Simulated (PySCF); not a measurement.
# N, N⁺: excitation energies in aug-cc-pVTZ

Aim: the excitation energy of nitrogen from differences of total energies, at each level of theory, and how far each lands from the tabulated value where there is one.

The numbers are computed with PySCF 2.14.0 (unrestricted determinants in a Gaussian basis, no spin-orbit coupling in the energies), except any that are marked as measured or tabulated.

## (1) The atom as given

| Property | Result |
| --- | --- |
| Element | nitrogen (Z = 7) |
| Basis | aug-cc-pVTZ (5s4p3d2f, 46 functions) |
| Hamiltonian | the non-relativistic Hamiltonian (point nucleus) |
| State 1 | N: [He] 2s1 2p4, high-spin 4P determinant (an excited configuration) |
| State 2 | N: [He] 2s1 2p4, 2s spin antiparallel (an excited configuration) |
| State 3 | N⁺: [He] 2s2 2p1 3s1, high-spin 3P determinant (an excited configuration) |
| State 4 | N⁺: [He] 2s1 2p2 3d1, one real determinant (an excited configuration) |
| Needed too, but not shown | N [He] 2s2 2p3 (4S), N⁺ [He] 2s2 2p2 (3P) |
| Methods | UHF, LDA, PBE, PBE0, r2SCAN, BP86, PW91, MN15, B3LYP, MP2 |
| Core shells frozen in the correlated runs | valence: 1s2 (for N) |

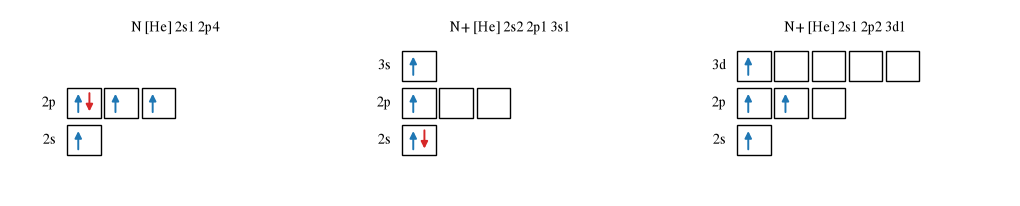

The shells outside the core, filled by Hund's rule for the drawing.

The runs were made by one driver on top of PySCF. The scripts below sum up each run's settings (the driver also hands on starting orbitals that pick excited configurations, and frozen orbitals as a list rather than a count), and the logs come from the driver's own runs. The driver starts from symmetry-adapted Hartree-Fock orbitals, holds the occupation by maximum overlap and uses a logarithmic radial grid for functionals, so a plain start would take other cycles.

The integrals over 46 functions and the set-up took 0.04 s of CPU time.

## (2) N [He] 2s1 2p4, method by method

UHF:

input.py reads:

```python
from pyscf import gto, scf, dft, mp, cc
import basis_set_exchange as bse
mol = gto.M(atom="N 0 0 0", charge=0, spin=3, symmetry="D2h",
            basis=gto.basis.parse(bse.get_basis("aug-cc-pVTZ", elements=["N"], fmt="nwchem")))
mf = scf.UHF(mol)
mf.irrep_nelec = {'Ag': (2, 1), 'B1u': (1, 0), 'B2u': (1, 1), 'B3u': (1, 0)}
mf.kernel()
```

Standard output:

```text
damping factor = 0
level_shift factor = 0
DIIS = <class 'pyscf.scf.diis.CDIIS'>
diis_start_cycle = 1
diis_space = 10
diis_damp = 0
SCF conv_tol = 1e-09
SCF conv_tol_grad = None
number electrons alpha = 5  beta = 2
cycle= 1 E= -54.0008677514457  delta_E= -0.00189  |g|= 0.0141  |ddm|= 0.0283
cycle= 2 E= -54.000954921541  delta_E= -8.72e-05  |g|= 0.00349  |ddm|= 0.00714
cycle= 3 E= -54.0009634754736  delta_E= -8.55e-06  |g|= 0.000701  |ddm|= 0.00398
cycle= 4 E= -54.00096464928  delta_E= -1.17e-06  |g|= 0.00042  |ddm|= 0.00233
cycle= 5 E= -54.0009651833875  delta_E= -5.34e-07  |g|= 8.4e-05  |ddm|= 0.00272
cycle= 6 E= -54.000965197389  delta_E= -1.4e-08  |g|= 8.24e-06  |ddm|= 0.000527
cycle= 7 E= -54.0009651975219  delta_E= -1.33e-10  |g|= 1.25e-06  |ddm|= 3.28e-05
converged SCF energy = -54.0009651975219  <S^2> = 3.8074575  2S+1 = 4.0286263
```

CPU time 0.23 s on a shared host, the integrals not counted.

The occupied shells:

```
shell  electrons  mean orbital energy (eV)  spread (eV)  rms radius (bohr)
 1s α          1                   -428.50            0              0.266
 1s β          1                   -424.73            0              0.266
 2s α          1                   -33.253            0               1.39
 2p α          3                   -16.961        1.926               1.70
 2p β          1                    -8.211            0               1.70
```

⟨S²⟩ = 3.807, ⟨L²⟩ = 2.01.

Spin-orbit constants on these orbitals (cm⁻¹; bare nucleus, screened nucleus, mean field): 2p 131.7, 94.06, 78.37. To first order in LS coupling the lowest level has J = 5/2 and lies 0.00486 eV below the centre of the term.

LDA:

input.py differs from the last one in:

```diff
@@ -4,3 +4,3 @@
             basis=gto.basis.parse(bse.get_basis("aug-cc-pVTZ", elements=["N"], fmt="nwchem")))
-mf = scf.UHF(mol)
+mf = dft.UKS(mol, xc="LDA,VWN")
 mf.irrep_nelec = {'Ag': (2, 1), 'B1u': (1, 0), 'B2u': (1, 1), 'B3u': (1, 0)}
```

Standard output:

```text
damping factor = 0
level_shift factor = 0
DIIS = <class 'pyscf.scf.diis.CDIIS'>
diis_start_cycle = 1
diis_space = 10
diis_damp = 0
SCF conv_tol = 1e-09
SCF conv_tol_grad = None
number electrons alpha = 5  beta = 2
XC functionals = LDA,VWN
    P. A. M. Dirac.,  Math. Proc. Cambridge Philos. Soc. 26, 376 (1930)
    F. Bloch.,  Z. Phys. 57, 545 (1929)
    S. H. Vosko, L. Wilk, and M. Nusair.,  Can. J. Phys. 58, 1200 (1980)
cycle= 1 E= -53.743731751126  delta_E= -0.0122  |g|= 0.015  |ddm|= 0.343
cycle= 2 E= -53.7439340877276  delta_E= -0.000202  |g|= 0.0029  |ddm|= 0.0454
cycle= 3 E= -53.7439411199792  delta_E= -7.03e-06  |g|= 0.00235  |ddm|= 0.0116
cycle= 4 E= -53.7439436517522  delta_E= -2.53e-06  |g|= 0.000509  |ddm|= 0.0054
cycle= 5 E= -53.7439438075258  delta_E= -1.56e-07  |g|= 3.95e-06  |ddm|= 0.00116
cycle= 6 E= -53.743943807535  delta_E= -9.17e-12  |g|= 4.66e-07  |ddm|= 9.16e-06
converged SCF energy = -53.743943807535  <S^2> = 3.7651643  2S+1 = 4.007575
```

CPU time 0.15 s on a shared host, the integrals not counted.

PBE:

input.py differs from the last one in:

```diff
@@ -4,3 +4,3 @@
             basis=gto.basis.parse(bse.get_basis("aug-cc-pVTZ", elements=["N"], fmt="nwchem")))
-mf = dft.UKS(mol, xc="LDA,VWN")
+mf = dft.UKS(mol, xc="PBE")
 mf.irrep_nelec = {'Ag': (2, 1), 'B1u': (1, 0), 'B2u': (1, 1), 'B3u': (1, 0)}
```

Standard output:

```text
damping factor = 0
level_shift factor = 0
DIIS = <class 'pyscf.scf.diis.CDIIS'>
diis_start_cycle = 1
diis_space = 10
diis_damp = 0
SCF conv_tol = 1e-09
SCF conv_tol_grad = None
number electrons alpha = 5  beta = 2
XC functionals = PBE
    J. P. Perdew, K. Burke, and M. Ernzerhof.,  Phys. Rev. Lett. 77, 3865 (1996)
    J. P. Perdew, K. Burke, and M. Ernzerhof.,  Phys. Rev. Lett. 78, 1396 (1997)
    J. P. Perdew, K. Burke, and M. Ernzerhof.,  Phys. Rev. Lett. 77, 3865 (1996)
    J. P. Perdew, K. Burke, and M. Ernzerhof.,  Phys. Rev. Lett. 78, 1396 (1997)
cycle= 1 E= -54.1487246564801  delta_E= -0.00958  |g|= 0.0212  |ddm|= 0.299
cycle= 2 E= -54.1489434114168  delta_E= -0.000219  |g|= 0.0161  |ddm|= 0.0798
cycle= 3 E= -54.149073618429  delta_E= -0.00013  |g|= 0.00446  |ddm|= 0.0376
cycle= 4 E= -54.1490851642614  delta_E= -1.15e-05  |g|= 0.000193  |ddm|= 0.0111
cycle= 5 E= -54.1490851886208  delta_E= -2.44e-08  |g|= 2.52e-05  |ddm|= 0.000447
cycle= 6 E= -54.1490851889686  delta_E= -3.48e-10  |g|= 1.5e-06  |ddm|= 5.33e-05
converged SCF energy = -54.1490851889686  <S^2> = 3.761167  2S+1 = 4.0055796
```

CPU time 0.29 s on a shared host, the integrals not counted.

PBE0:

input.py differs from the last one in:

```diff
@@ -4,3 +4,3 @@
             basis=gto.basis.parse(bse.get_basis("aug-cc-pVTZ", elements=["N"], fmt="nwchem")))
-mf = dft.UKS(mol, xc="PBE")
+mf = dft.UKS(mol, xc="PBE0")
 mf.irrep_nelec = {'Ag': (2, 1), 'B1u': (1, 0), 'B2u': (1, 1), 'B3u': (1, 0)}
```

Standard output:

```text
damping factor = 0
level_shift factor = 0
DIIS = <class 'pyscf.scf.diis.CDIIS'>
diis_start_cycle = 1
diis_space = 10
diis_damp = 0
SCF conv_tol = 1e-09
SCF conv_tol_grad = None
number electrons alpha = 5  beta = 2
XC functionals = PBE0
    C. Adamo and V. Barone.,  J. Chem. Phys. 110, 6158 (1999)
    M. Ernzerhof and G. E. Scuseria.,  J. Chem. Phys. 110, 5029 (1999)
cycle= 1 E= -54.1509764563688  delta_E= -0.00633  |g|= 0.0227  |ddm|= 0.206
cycle= 2 E= -54.1514873375585  delta_E= -0.000511  |g|= 0.0106  |ddm|= 0.0716
cycle= 3 E= -54.1515796631557  delta_E= -9.23e-05  |g|= 0.00532  |ddm|= 0.0288
cycle= 4 E= -54.1516053142665  delta_E= -2.57e-05  |g|= 0.00025  |ddm|= 0.0182
cycle= 5 E= -54.1516053828697  delta_E= -6.86e-08  |g|= 8.68e-06  |ddm|= 0.00111
cycle= 6 E= -54.1516053829665  delta_E= -9.67e-11  |g|= 1.67e-06  |ddm|= 3.24e-05
converged SCF energy = -54.1516053829665  <S^2> = 3.7647069  2S+1 = 4.0073467
```

CPU time 0.31 s on a shared host, the integrals not counted.

r2SCAN:

input.py differs from the last one in:

```diff
@@ -4,3 +4,3 @@
             basis=gto.basis.parse(bse.get_basis("aug-cc-pVTZ", elements=["N"], fmt="nwchem")))
-mf = dft.UKS(mol, xc="PBE0")
+mf = dft.UKS(mol, xc="R2SCAN")
 mf.irrep_nelec = {'Ag': (2, 1), 'B1u': (1, 0), 'B2u': (1, 1), 'B3u': (1, 0)}
```

Standard output:

```text
damping factor = 0
level_shift factor = 0
DIIS = <class 'pyscf.scf.diis.CDIIS'>
diis_start_cycle = 1
diis_space = 10
diis_damp = 0
SCF conv_tol = 1e-09
SCF conv_tol_grad = None
number electrons alpha = 5  beta = 2
XC functionals = R2SCAN
    J. W. Furness, A. D. Kaplan, J. Ning, J. P. Perdew, and J. Sun.,  J. Phys. Chem. Lett. 11, 8208-8215 (2020)
    J. W. Furness, A. D. Kaplan, J. Ning, J. P. Perdew, and J. Sun.,  J. Phys. Chem. Lett. 11, 9248-9248 (2020)
    J. W. Furness, A. D. Kaplan, J. Ning, J. P. Perdew, and J. Sun.,  J. Phys. Chem. Lett. 11, 8208-8215 (2020)
    J. W. Furness, A. D. Kaplan, J. Ning, J. P. Perdew, and J. Sun.,  J. Phys. Chem. Lett. 11, 9248-9248 (2020)
cycle= 1 E= -54.1997933362818  delta_E= -0.00512  |g|= 0.0211  |ddm|= 0.199
cycle= 2 E= -54.2001112000797  delta_E= -0.000318  |g|= 0.0132  |ddm|= 0.07
cycle= 3 E= -54.2002136874615  delta_E= -0.000102  |g|= 0.0045  |ddm|= 0.0312
cycle= 4 E= -54.2002330589378  delta_E= -1.94e-05  |g|= 0.000319  |ddm|= 0.0156
cycle= 5 E= -54.2002331763024  delta_E= -1.17e-07  |g|= 1.69e-05  |ddm|= 0.00147
cycle= 6 E= -54.2002331764657  delta_E= -1.63e-10  |g|= 3.03e-06  |ddm|= 3.91e-05
converged SCF energy = -54.2002331764657  <S^2> = 3.771045  2S+1 = 4.0105087
```

It used 0.56 s of CPU time after the integrals (shared host).

BP86:

input.py differs from the last one in:

```diff
@@ -4,3 +4,3 @@
             basis=gto.basis.parse(bse.get_basis("aug-cc-pVTZ", elements=["N"], fmt="nwchem")))
-mf = dft.UKS(mol, xc="R2SCAN")
+mf = dft.UKS(mol, xc="B88,P86")
 mf.irrep_nelec = {'Ag': (2, 1), 'B1u': (1, 0), 'B2u': (1, 1), 'B3u': (1, 0)}
```

Standard output:

```text
damping factor = 0
level_shift factor = 0
DIIS = <class 'pyscf.scf.diis.CDIIS'>
diis_start_cycle = 1
diis_space = 10
diis_damp = 0
SCF conv_tol = 1e-09
SCF conv_tol_grad = None
number electrons alpha = 5  beta = 2
XC functionals = B88,P86
    A. D. Becke.,  Phys. Rev. A 38, 3098 (1988)
    J. P. Perdew.,  Phys. Rev. B 33, 8822 (1986)
cycle= 1 E= -54.2124598085201  delta_E= -0.00933  |g|= 0.0215  |ddm|= 0.307
cycle= 2 E= -54.2127067150085  delta_E= -0.000247  |g|= 0.0165  |ddm|= 0.0815
cycle= 3 E= -54.2128395736911  delta_E= -0.000133  |g|= 0.00416  |ddm|= 0.0376
cycle= 4 E= -54.2128502787492  delta_E= -1.07e-05  |g|= 0.000202  |ddm|= 0.0113
cycle= 5 E= -54.2128503023835  delta_E= -2.36e-08  |g|= 2.59e-05  |ddm|= 0.000437
cycle= 6 E= -54.2128503027378  delta_E= -3.54e-10  |g|= 7.24e-07  |ddm|= 5.41e-05
converged SCF energy = -54.2128503027378  <S^2> = 3.760743  2S+1 = 4.0053679
```

It used 0.3 s of CPU time after the integrals (shared host).

PW91:

input.py differs from the last one in:

```diff
@@ -4,3 +4,3 @@
             basis=gto.basis.parse(bse.get_basis("aug-cc-pVTZ", elements=["N"], fmt="nwchem")))
-mf = dft.UKS(mol, xc="B88,P86")
+mf = dft.UKS(mol, xc="PW91,PW91")
 mf.irrep_nelec = {'Ag': (2, 1), 'B1u': (1, 0), 'B2u': (1, 1), 'B3u': (1, 0)}
```

Standard output:

```text
damping factor = 0
level_shift factor = 0
DIIS = <class 'pyscf.scf.diis.CDIIS'>
diis_start_cycle = 1
diis_space = 10
diis_damp = 0
SCF conv_tol = 1e-09
SCF conv_tol_grad = None
number electrons alpha = 5  beta = 2
XC functionals = PW91,PW91
    J. P. Perdew. In P. Ziesche and H. Eschrig, editors, Proceedings of the 75. WE-Heraeus-Seminar and 21st Annual International Symposium on Electronic Structure of Solids, 11. Berlin, 1991. Akademie Verlag.
    J. P. Perdew, J. A. Chevary, S. H. Vosko, K. A. Jackson, M. R. Pederson, D. J. Singh, and C. Fiolhais.,  Phys. Rev. B 46, 6671 (1992)
    J. P. Perdew, J. A. Chevary, S. H. Vosko, K. A. Jackson, M. R. Pederson, D. J. Singh, and C. Fiolhais.,  Phys. Rev. B 48, 4978 (1993)
    J. P. Perdew. In P. Ziesche and H. Eschrig, editors, Proceedings of the 75. WE-Heraeus-Seminar and 21st Annual International Symposium on Electronic Structure of Solids, 11. Berlin, 1991. Akademie Verlag.
    J. P. Perdew, J. A. Chevary, S. H. Vosko, K. A. Jackson, M. R. Pederson, D. J. Singh, and C. Fiolhais.,  Phys. Rev. B 46, 6671 (1992)
    J. P. Perdew, J. A. Chevary, S. H. Vosko, K. A. Jackson, M. R. Pederson, D. J. Singh, and C. Fiolhais.,  Phys. Rev. B 48, 4978 (1993)
cycle= 1 E= -54.1907814450012  delta_E= -0.00968  |g|= 0.0262  |ddm|= 0.318
cycle= 2 E= -54.1909657480734  delta_E= -0.000184  |g|= 0.0227  |ddm|= 0.101
cycle= 3 E= -54.1912238758902  delta_E= -0.000258  |g|= 0.00422  |ddm|= 0.0493
cycle= 4 E= -54.1912348129343  delta_E= -1.09e-05  |g|= 0.00027  |ddm|= 0.0113
cycle= 5 E= -54.1912348592296  delta_E= -4.63e-08  |g|= 3.43e-05  |ddm|= 0.000603
cycle= 6 E= -54.1912348598771  delta_E= -6.47e-10  |g|= 1.06e-06  |ddm|= 7.05e-05
converged SCF energy = -54.1912348598771  <S^2> = 3.761621  2S+1 = 4.0058063
```

CPU time 0.32 s on a shared host, the integrals not counted.

MN15:

input.py differs from the last one in:

```diff
@@ -4,3 +4,3 @@
             basis=gto.basis.parse(bse.get_basis("aug-cc-pVTZ", elements=["N"], fmt="nwchem")))
-mf = dft.UKS(mol, xc="PW91,PW91")
+mf = dft.UKS(mol, xc="MN15")
 mf.irrep_nelec = {'Ag': (2, 1), 'B1u': (1, 0), 'B2u': (1, 1), 'B3u': (1, 0)}
```

Standard output:

```text
damping factor = 0
level_shift factor = 0
DIIS = <class 'pyscf.scf.diis.CDIIS'>
diis_start_cycle = 1
diis_space = 10
diis_damp = 0
SCF conv_tol = 1e-09
SCF conv_tol_grad = None
number electrons alpha = 5  beta = 2
XC functionals = MN15
    H. S. Yu, X. He, S. L. Li, and D. G. Truhlar.,  Chem. Sci. 7, 5032-5051 (2016)
    H. S. Yu, X. He, S. L. Li, and D. G. Truhlar.,  Chem. Sci. 7, 5032-5051 (2016)
cycle= 1 E= -54.1620828480949  delta_E= -0.0157  |g|= 0.0362  |ddm|= 0.42
cycle= 2 E= -54.1629845974261  delta_E= -0.000902  |g|= 0.0199  |ddm|= 0.116
cycle= 3 E= -54.163227933615  delta_E= -0.000243  |g|= 0.00606  |ddm|= 0.0466
cycle= 4 E= -54.1632803324489  delta_E= -5.24e-05  |g|= 0.0008  |ddm|= 0.0244
cycle= 5 E= -54.1632819209133  delta_E= -1.59e-06  |g|= 8.3e-05  |ddm|= 0.00444
cycle= 6 E= -54.1632819434302  delta_E= -2.25e-08  |g|= 6.51e-06  |ddm|= 0.000535
cycle= 7 E= -54.1632819435221  delta_E= -9.19e-11  |g|= 4.9e-07  |ddm|= 3.51e-05
converged SCF energy = -54.1632819435221  <S^2> = 3.75811  2S+1 = 4.004053
```

CPU time 0.67 s on a shared host, the integrals not counted.

B3LYP:

input.py differs from the last one in:

```diff
@@ -4,3 +4,3 @@
             basis=gto.basis.parse(bse.get_basis("aug-cc-pVTZ", elements=["N"], fmt="nwchem")))
-mf = dft.UKS(mol, xc="MN15")
+mf = dft.UKS(mol, xc="B3LYP")
 mf.irrep_nelec = {'Ag': (2, 1), 'B1u': (1, 0), 'B2u': (1, 1), 'B3u': (1, 0)}
```

Standard output:

```text
damping factor = 0
level_shift factor = 0
DIIS = <class 'pyscf.scf.diis.CDIIS'>
diis_start_cycle = 1
diis_space = 10
diis_damp = 0
SCF conv_tol = 1e-09
SCF conv_tol_grad = None
number electrons alpha = 5  beta = 2
XC functionals = B3LYP
    P. J. Stephens, F. J. Devlin, C. F. Chabalowski, and M. J. Frisch.,  J. Phys. Chem. 98, 11623 (1994)
cycle= 1 E= -54.2113332310609  delta_E= -0.00796  |g|= 0.0276  |ddm|= 0.285
cycle= 2 E= -54.2117853707753  delta_E= -0.000452  |g|= 0.018  |ddm|= 0.0937
cycle= 3 E= -54.211959684484  delta_E= -0.000174  |g|= 0.00449  |ddm|= 0.04
cycle= 4 E= -54.2119784226031  delta_E= -1.87e-05  |g|= 0.000143  |ddm|= 0.0162
cycle= 5 E= -54.2119784378909  delta_E= -1.53e-08  |g|= 1.77e-05  |ddm|= 0.000493
cycle= 6 E= -54.2119784380832  delta_E= -1.92e-10  |g|= 1.97e-06  |ddm|= 4.33e-05
converged SCF energy = -54.2119784380832  <S^2> = 3.7632784  2S+1 = 4.0066337
```

It used 0.34 s of CPU time after the integrals (shared host).

## (3) N [He] 2s1 2p4, continued

MP2 (valence):

input.py: that of step 2 with these lines changed.

```diff
@@ -4,4 +4,5 @@
             basis=gto.basis.parse(bse.get_basis("aug-cc-pVTZ", elements=["N"], fmt="nwchem")))
-mf = dft.UKS(mol, xc="B3LYP")
+mf = scf.UHF(mol)
 mf.irrep_nelec = {'Ag': (2, 1), 'B1u': (1, 0), 'B2u': (1, 1), 'B3u': (1, 0)}
 mf.kernel()
+mp.UMP2(mf, frozen=1).kernel()
```

This step left no log, only its results.

CPU time 0.01 s on a shared host, the integrals not counted.

With 5 electrons correlated, the MP2 correlation energy is -0.09232 hartree (-0.02915 same spin, -0.06316 opposite spin); the SCS form gives -0.08552. Largest pairs of shells: 2p-2p -0.0775, 2s-2p -0.0148, 2s-2s 0.0000.

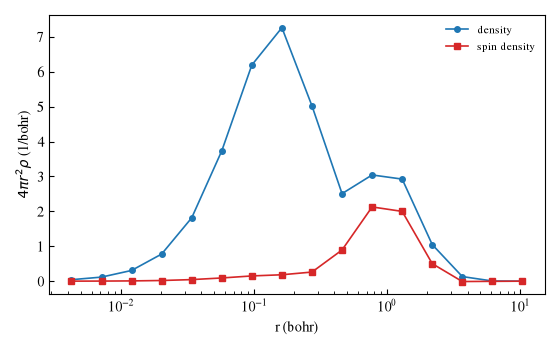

Radial density 4πr²ρ of N at UHF, at 16 stored radii joined by straight lines.

(Part 1 of 4 ends here.)
